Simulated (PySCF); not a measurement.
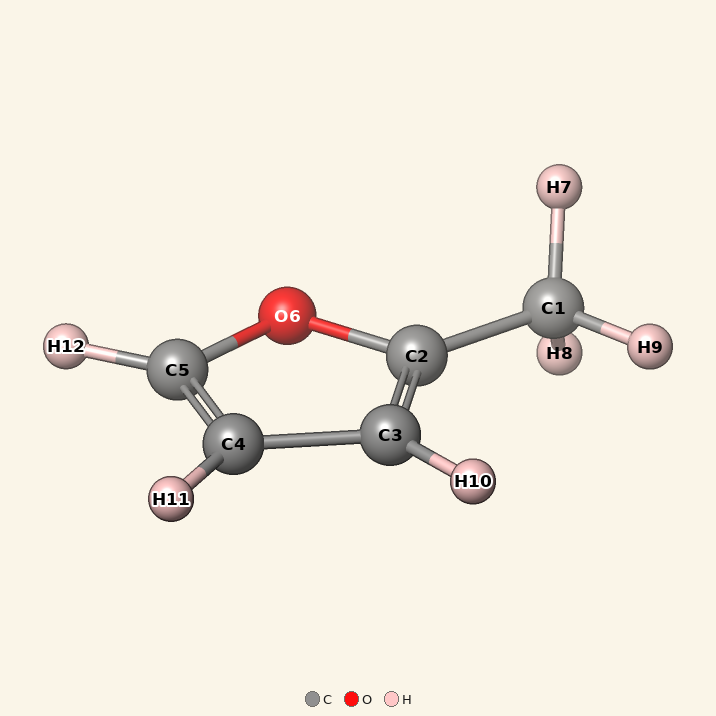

Distant atoms are faded towards the background colour. The geometry was computed by an optimisation with PBE0-D3(BJ)/def2-SVP. No frequency run is at hand to confirm it as a minimum.

### What is the conformation of the ring C2–C3–C4–C5–O6?

It is planar. The Cremer–Pople amplitude Q is 0.00 Å.

### Give the torsion angles round the ring, beginning with the bond from its second to its third atom.

0°, 0°, 0°, 0°, 0°.

Time and hardware: the PBE0-D3(BJ)/def2-SVP geometry optimisation behind this (12 atoms in its input) took 37 s on one thread of Intel Xeon at 2.3 GHz, with a peak memory of 0.49 GiB. The host was shared, so the time is rough.
